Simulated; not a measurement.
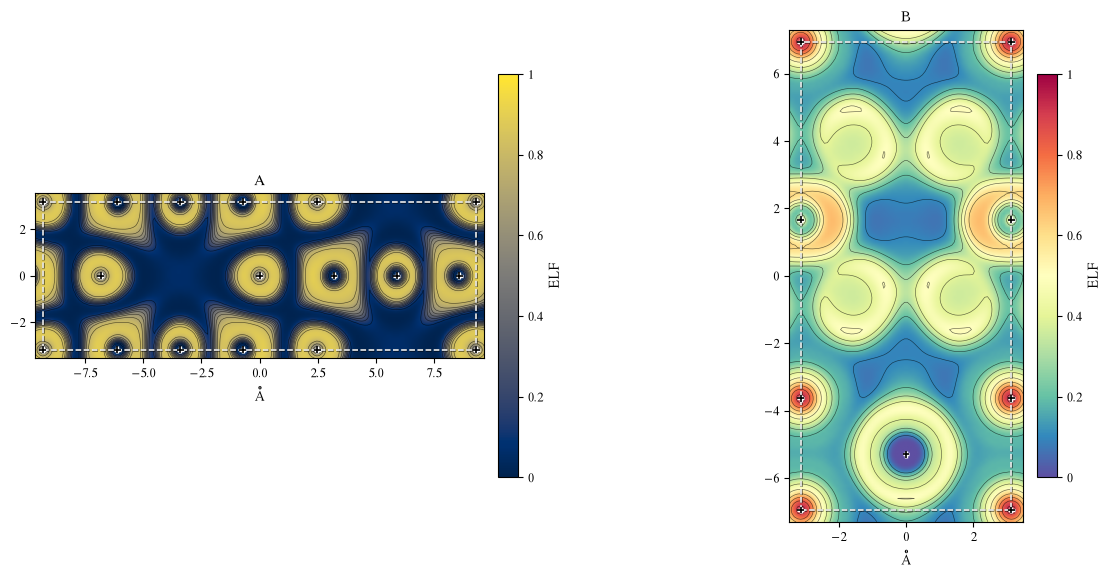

The ELF of 2 systems, each on a plane through atoms (crosses mark nuclei in the plane).

The calculation used DFT, r2SCAN+rVV10, plane waves, PAW.

System 1: Cd2Sb3As, the (010) plane of the conventional cell. Space group R-3m; a cell that goes back to a database of computed crystals (as listed there, or changed since), not necessarily the ambient phase; started from the Mg2Ni3P-166 prototype, which need not be the ambient phase.

System 2: K2SrS2, the (11̄0) plane of the conventional cell. Space group I4/mmm; a cell that goes back to a database of computed crystals (as listed there, or changed since), not necessarily the ambient phase; started from the K2NiO2-139 prototype, which need not be the ambient phase.

Match each panel to its system.

Answer. Panel A is system 2, K2SrS2: the plane holds K, Sr and S. Sr–S (2.69 Å): the ELF peaks at about 0.85 in the valence shell of S, 0.9 Å from its nucleus, and is about 0.20 at the midpoint (a closed-shell, largely ionic contact). Panel B is system 1, Cd2Sb3As: the plane holds Cd, Sb and As. Cd–Cd (3.31 Å): the ELF is about 0.15 at the midpoint (no shared electron pair shows on this line).

Wall time of the runs: r2SCAN+rVV10 single point (6 atoms), 40 s on 2 threads of Arm Neoverse V1; r2SCAN+rVV10 relaxation (5 atoms), 2.2 min on 2 threads of Arm Neoverse V2. Each time covers all that its run computed. The hosts were shared, and the program was a development build.
